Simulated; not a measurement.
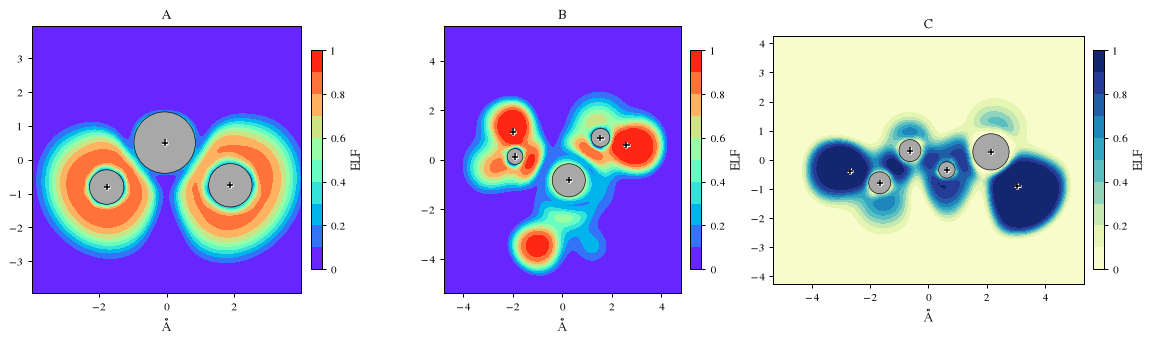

The electron localisation function of 3 systems, each on a plane through atoms (crosses mark nuclei in the plane; grey discs cover the cores).

Theory: RKS PBE0-D4/def2-TZVPP.

System 1: C₂H₉FInN (SMILES [CH3][In-]([CH3])([NH3+])[F]), the plane of atoms C1, In2 and N4. Geometry: PBE0-D4/def2-TZVP; core potentials replace the inner electrons of In.

```yaml
atoms:
  - { symbol: C, position_ang: [-1.9857, 1.0477, 0.1112] }
  - { symbol: In, position_ang: [0.0904, 0.5087, 0.0764] }
  - { symbol: C, position_ang: [1.6770, 0.1926, 1.4852] }
  - { symbol: N, position_ang: [0.0873, -1.5109, -1.1718] }
  - { symbol: F, position_ang: [0.8874, 1.0791, -1.6942] }
  - { symbol: H, position_ang: [-2.1277, 2.0095, 0.6060] }
  - { symbol: H, position_ang: [-2.3499, 1.1298, -0.9138] }
  - { symbol: H, position_ang: [-2.5783, 0.3011, 0.6433] }
  - { symbol: H, position_ang: [1.8331, 1.0810, 2.0987] }
  - { symbol: H, position_ang: [2.5992, -0.0182, 0.9419] }
  - { symbol: H, position_ang: [1.4533, -0.6441, 2.1497] }
  - { symbol: H, position_ang: [-0.8014, -1.9101, -1.4470] }
  - { symbol: H, position_ang: [0.7032, -2.2607, -0.8830] }
  - { symbol: H, position_ang: [0.4990, -1.0347, -1.9739] }
```

System 2: Br₃ClTi (SMILES [Cl][Ti]([Br])([Br])[Br]), the plane of atoms Cl1, Ti2 and Br4. Geometry: PBE0-D4/def2-TZVP.

```xyz
5

Cl   -0.8351   -0.2128    2.0057
Ti   -0.0027   -0.0177    0.0219
Br    1.9135   -1.3062   -0.1446
Br   -1.5507   -0.7368   -1.5421
Br    0.5249    2.2000   -0.3824
```

System 3: C₄H₁₂OSi (SMILES CC(C)(C)O[SiH3]), the plane of atoms O5, Si6 and H17. Geometry: PBE0-D4/def2-TZVP.

```json
{"atom": "C", "x (Å)": "0.0806", "y (Å)": "-1.5414", "z (Å)": "0.0920"}
{"atom": "C", "x (Å)": "0.3748", "y (Å)": "-0.0827", "z (Å)": "-0.2243"}
{"atom": "C", "x (Å)": "1.8605", "y (Å)": "0.1204", "z (Å)": "-0.4651"}
{"atom": "C", "x (Å)": "-0.4288", "y (Å)": "0.3811", "z (Å)": "-1.4299"}
{"atom": "O", "x (Å)": "0.0561", "y (Å)": "0.7291", "z (Å)": "0.9088"}
{"atom": "Si", "x (Å)": "-1.3754", "y (Å)": "0.9637", "z (Å)": "1.6677"}
{"atom": "H", "x (Å)": "0.6239", "y (Å)": "-1.8526", "z (Å)": "0.9867"}
{"atom": "H", "x (Å)": "-0.9866", "y (Å)": "-1.7018", "z (Å)": "0.2649"}
{"atom": "H", "x (Å)": "0.3858", "y (Å)": "-2.1817", "z (Å)": "-0.7384"}
{"atom": "H", "x (Å)": "2.0697", "y (Å)": "1.1738", "z (Å)": "-0.6609"}
{"atom": "H", "x (Å)": "2.1984", "y (Å)": "-0.4681", "z (Å)": "-1.3208"}
{"atom": "H", "x (Å)": "2.4296", "y (Å)": "-0.1842", "z (Å)": "0.4152"}
{"atom": "H", "x (Å)": "-0.2499", "y (Å)": "1.4413", "z (Å)": "-1.6204"}
{"atom": "H", "x (Å)": "-0.1428", "y (Å)": "-0.1835", "z (Å)": "-2.3200"}
{"atom": "H", "x (Å)": "-1.5006", "y (Å)": "0.2366", "z (Å)": "-1.2713"}
{"atom": "H", "x (Å)": "-1.9398", "y (Å)": "-0.2996", "z (Å)": "2.2204"}
{"atom": "H", "x (Å)": "-1.0885", "y (Å)": "1.9022", "z (Å)": "2.7778"}
{"atom": "H", "x (Å)": "-2.4043", "y (Å)": "1.5588", "z (Å)": "0.7695"}
```

Q: Match each panel to its system.

A: Panel A is system 2, Br₃ClTi: the plane holds Cl, Ti and Br. Ti–Cl (2.16 Å): the ELF peaks at about 0.85 in the valence shell of Cl, 0.8 Å from its nucleus, and is about 0.45 at the midpoint. Panel B is system 1, C₂H₉FInN: the plane holds C, In, N and H. C–In (2.15 Å): the ELF peaks at about 0.90 in the valence shell of C, 0.6 Å from its nucleus, and drops to about 0.20 between the two atoms. Panel C is system 3, C₄H₁₂OSi: the plane holds C, O, Si and H. C–O (1.43 Å): the ELF peaks at about 0.85 between the atoms (a polar covalent bond).

Run times: 3 timed runs behind this (PBE0-D4/def2-TZVPP single point; inputs of 5 to 18 atoms) needed 4.3 to 9 s of wall time each, on 4 threads of Arm Neoverse V2. Launch command: `dft run in.yaml --threads 4 --pin off --events-out ev --progress --plain --max-ram 11315MiB`. The hosts were shared, and the program was a development build.
